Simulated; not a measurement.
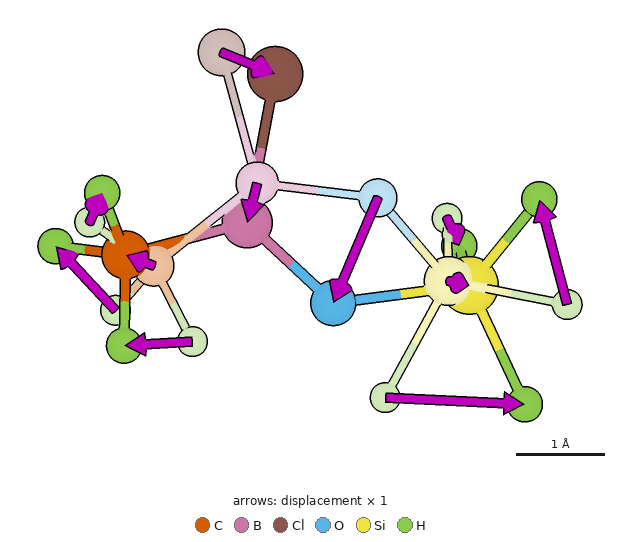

A relaxation of CH6BClOSi (coarse preliminary run). The starting structure is drawn faded, the final one solid; purple arrows show the displacements, at their true length. The two geometries are superimposed by the best rigid fit.

The picture is a ball-and-stick view, seen at a tilt.

The start comes from a force field.

The calculation used RKS PBE-D4/def2-SVP.

Input file:
```yaml
crystal:
  periodic: [false, false, false]
  atoms:
    - {symbol: C, position_ang: [-0.654000, -0.717200, 1.460600]}
    - {symbol: B, position_ang: [0.214800, -0.899100, 0.171800]}
    - {symbol: Cl, position_ang: [1.804900, -1.761600, 0.346400]}
    - {symbol: O, position_ang: [-0.194600, -0.528400, -1.165000]}
    - {symbol: Si, position_ang: [0.282300, 1.059400, -1.471500]}
    - {symbol: H, position_ang: [-0.174500, -0.004100, 2.172900]}
    - {symbol: H, position_ang: [-1.627800, -0.186700, 1.150900]}
    - {symbol: H, position_ang: [-0.883400, -1.633600, 1.916700]}
    - {symbol: H, position_ang: [-0.267400, 2.000700, -0.400900]}
    - {symbol: H, position_ang: [1.753500, 1.115300, -1.400000]}
    - {symbol: H, position_ang: [-0.188400, 1.498200, -2.761300]}
basis:
  gaussian: {orbitals: def2-SVP}
hamiltonian: {xc: pbe, dispersion: d4}
relax: {f_tol: 0.03, max_steps: 200}
```

### Describe the change and its energy.

After 20 geometry steps the energy has fallen by 68.4 kJ/mol. Largest force component: 3.3 eV/Å at the start, 0.013 eV/Å at the end. The atom that moves furthest after the best rigid fit is H9 (1.60 Å). Largest moves by element: H 1.60 Å, O 1.47 Å, Cl 0.75 Å, B 0.47 Å, C 0.38 Å, Si 0.33 Å. Near-neighbour distances that change, for instance: Cl3–Si5 3.685 → 3.294 Å, B2–O4 1.446 → 1.356 Å, C1–H8 1.049 → 1.109 Å, Si5–H11 1.441 → 1.500 Å. Among the angles between lasting bonds that change: B2–O4–Si5 109.2° → 129.4°, H6–C1–H8 112.0° → 105.8°, O4–Si5–H9 110.6° → 105.0°. Among other motions, groups turn about O4–Si5 by about 125°, B2–O4 by about 90°.

Timing: the run behind this (11 atoms in its input) took 30 s on 4 threads (processor not recorded). The program was a development build.
